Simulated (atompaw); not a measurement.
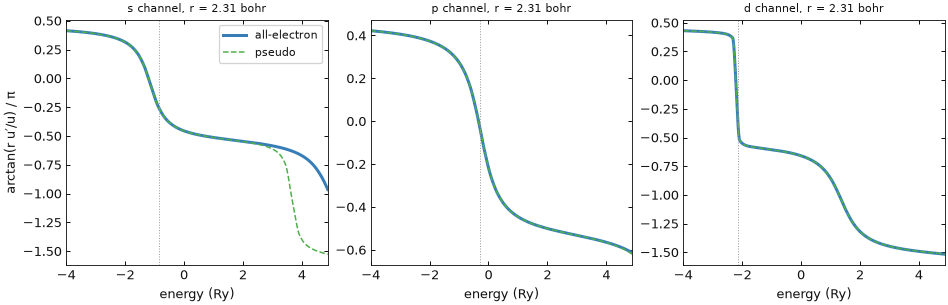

**Figure 1.** Unwrapped phase arctan(r u′/u) in units of π against energy, all-electron (solid) and pseudo (dashed); the pseudo phase is matched to the all-electron one at the reference energy. Here u = r R(r). A near-vertical step is a level narrower than the spacing of the points behind the curves. The dotted line marks the reference energy of the channel.

- Range over which the phases agree within 0.05 rad: s: up to about 2.8 Ry; p: over the whole range drawn; d: over the whole range drawn.
- Ghost states: Going away from the reference energies, the phases part by more than π/2 in: s at about 3.7 Ry (above its reference energy, pseudo phase lower). Such a step is either a state that only one of the two atoms has or an ordinary level shifted in energy. The separate test gives: no ghost state below the valence levels in the s, p, d, f channels.

Run report: Ge, pseudopotential generation

- system: germanium (Ge, Z = 32), core [Ar], reference valence 3d10 4s2 4p2, valence charge 14.
- method: PAW (atompaw) potential, PBE, scalar-relativistic, made with atompaw 4.2.0.5

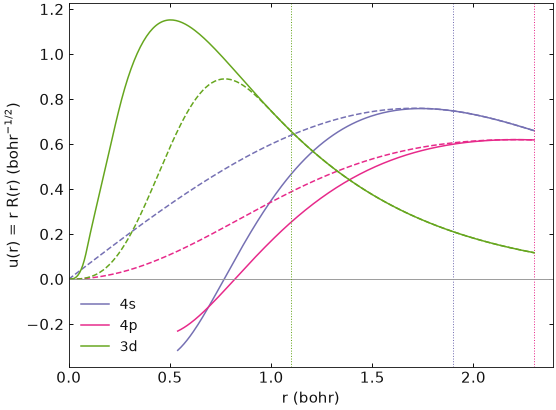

**Figure 2.** All-electron valence functions (solid) with their pseudo partners (dashed). Dotted lines mark the matching radii. The innermost oscillations of some all-electron curves aren't drawn. Pseudo-waves: 4s has no node; 4p has no node; 3d has no node.

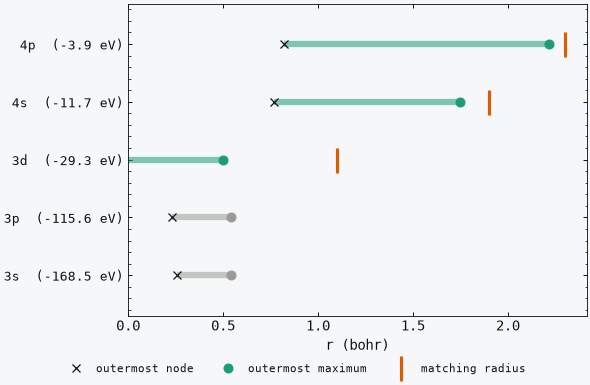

**Figure 3.** Outer shells of the all-electron reference atom: each bar runs from the outermost node (or the nucleus) to the outermost maximum of u(r); the tick is the radius chosen for the pseudo-wave. Shells without a tick have no pseudo-wave of their own. Levels, nodes and maxima are from ld1.x, scalar-relativistic.

- Radii against the shells: 3d: 1.10 bohr, outside the maximum; 4s: 1.90 bohr, outside the maximum; 4p: 2.30 bohr, outside the maximum.

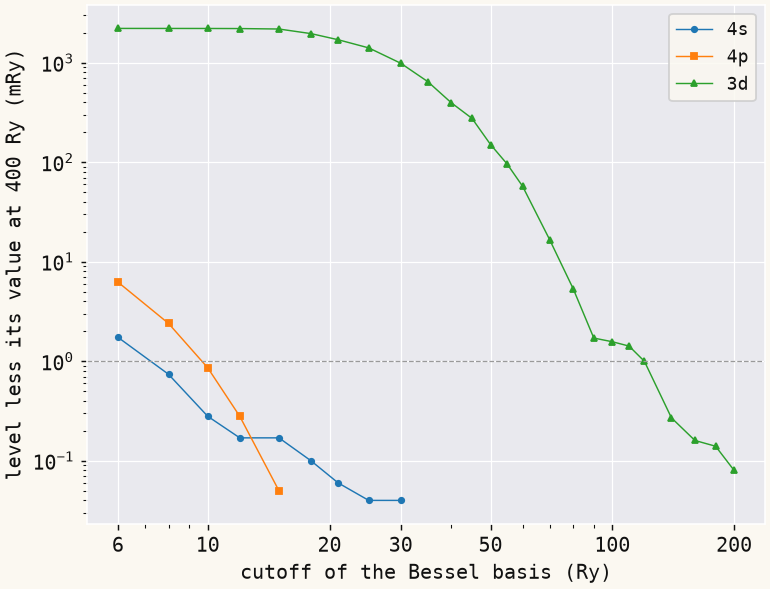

**Figure 4.** The pseudo-atom Hamiltonian at the reference potential is diagonalised in spherical Bessel functions (20 bohr box) up to the cutoff. Curves: distance of each valence level from its value at 400 Ry.

- Cutoffs for 10 and 1 mRy in the occupation-weighted sum of levels: 140 Ry and 200 Ry, on the ladder of cutoffs that was run.
- Cutoffs from which each level stays within 1 mRy: 4s: 8 Ry; 4p: 10 Ry; 3d: 120 Ry.
- Hardest occupied shell: 3d: its level needs 120 Ry to come within 1 mRy, against 10 Ry for 4p.

Input and output of the run follow.

**Input file**
```
Ge 32
GGA-PBE scalarrelativistic loggrid 1500 logderivrange -4 5 226
4 4 3 0 0 0
4 1 2
0 0 0
c
c
c
v
c
c
v
v
2
2.30 2.20 1.55 2.15
y
0.05
n
y
2.35
n
y
0.48
n
custom rrkj gramschmidtortho sinc
bessel
1.90
2.30
2.30
2.30
1.10
1.10
```

The lines that ask for output files, and the closing END, are left off the end of the input.

Run as:
```bash
atompaw < Ge.input > Ge.log
```

**Log**
```
 Completed calculations for Ge (AE)

 Exchange-correlation type: GGA, Perdew-Burke-Ernzerhof

 Radial integration grid is logarithmic
 r0 =   2.6318935E-04 h =   8.4220592E-03   n =      1500 rmax =   8.0000000E+01

 Scalar relativistic calculation

 AEatom converged in  45 iterations
   nz     =  32.00
   delta  =       7.277161773879E-17

 All Electron Orbital energies:
  n  l      occupancy      energy
  1  0      2.0000000E+00 -8.0563144E+02
  2  0      2.0000000E+00 -1.0082498E+02
  3  0      2.0000000E+00 -1.2383854E+01
  4  0      2.0000000E+00 -8.6224754E-01
  2  1      6.0000000E+00 -8.8103621E+01
  3  1      6.0000000E+00 -8.4979466E+00
  4  1      2.0000000E+00 -2.8630833E-01
  3  2      1.0000000E+01 -2.1543072E+00

 Total energy
   Total                    :    -4197.66637632372294

 ---
 Completed calculations for Ge (SC)

 Exchange-correlation type: GGA, Perdew-Burke-Ernzerhof

 Radial integration grid is logarithmic
 r0 =   2.6318935E-04 h =   8.4220592E-03   n =      1500 rmax =   8.0000000E+01

 Scalar relativistic calculation

 SCatom converged in   3 iterations
   nz     =  32.00
   delta  =       1.432108483778E-17

 Valence Electron Orbital energies:
  n  l      occupancy      energy
   4  0      2.0000000E+00 -8.6224754E-01
   4  1      2.0000000E+00 -2.8630833E-01
   3  2      1.0000000E+01 -2.1543072E+00

 Total energy
   Total                    :    -4197.66637632101083
   Valence                  :     -315.20932603732518

 PAW parameters:
       lmax =            2
         rc =    2.3076483027943677
        irc =         1079
   rc_shape =    2.2124793265498206
    rc_vloc =    1.5532302349733869
    rc_core =    2.1572721551292826
   Vloc: truncated form - Vps(r)=A.sin(qr)/r for r<rc
   Projector type: RRKJ pseudization + Gram-Schmidt ortho.
   Sinc^2 compensation charge shape zeroed at   2.2125E+00

 Number of basis functions     6
 No.   n  nodes  l      Energy         Cp coeff         Occ
  1    4    3    0   -0.8622475E+00  0.1000000E+01  0.2000000E+01
  2  999    4    0    0.5000000E-01 -0.1689424E-01  0.0000000E+00
  3    4    2    1   -0.2863083E+00  0.1000000E+01  0.2000000E+01
  4  999    3    1    0.2350000E+01  0.9785772E-01  0.0000000E+00
  5    3    0    2   -0.2154307E+01  0.1000000E+01  0.1000000E+02
  6  999    1    2    0.4800000E+00  0.1958543E+00  0.0000000E+00

 Eigenvalues of overlap operator (in the basis of projectors):
    1        1.06487725E-02
    2        2.60811115E-02
    3        6.31248094E-01
    4        2.82396745E+00
    5        5.24010443E+00
    6        2.23188444E+01

 Orbital leakage outside PAW augmentation regions
   orb  is_core?  %out_of_sphere
   1 0    T           0.00
   2 0    T           0.00
   3 0    T           0.00
   4 0    F          34.94
   2 1    T           0.00
   3 1    T           0.01
   4 1    F          63.34
   3 2    F           0.46

 Summary of PAW energies
   Total valence energy     :   -315.21680561045412
   Smooth energy            :     66.30130399583646
   One center               :   -381.51810960629058
   Smooth kinetic           :     79.56066439647817
   Vloc energy              :     -4.39456426491151
   Smooth exch-corr         :    -11.11262031335267
   One-center xc            :   -147.88110162868159
```

**Key numbers**

- outcome: generated
- cutoffs needed: 140 Ry and 200 Ry (the cutoffs, on a coarse ladder, from which the occupation-weighted sum of valence levels, in a spherical-Bessel basis at the reference potential, stays within 10 and 1 mRy of its value at 400 Ry); ghost states and empty shells don't enter this sum
- ghost test: no ghost state below the valence levels in the s, p, d, f channels (spherical-Bessel basis up to 400 Ry, 20 bohr box)
- lowest eigenvalue of the overlap operator S in a Bessel basis (separate test): 0.18 (s channel)
- overlap eigenvalues printed by atompaw (projector basis): 0.0106, 0.0261, 0.631, 2.82, 5.24, 22.3
- share of each valence orbital outside the PAW sphere: 4s 35 %, 4p 63 %, 3d 0 %
- range over which the phases arctan(r u′/u) at the test radius agree within 0.05 rad (a looser test near the poles than one of phase shifts): s: up to about 2.8 Ry; p: over the whole range computed; d: over the whole range computed
- valence energy, all-electron and PAW: −315.2093 and −315.2168 Ry
- hardware: 1 CPU thread, shared host
- wall time: 10 s

**Notes**

The PAW valence energy misses the all-electron one by 7 mRy, where the two should agree.
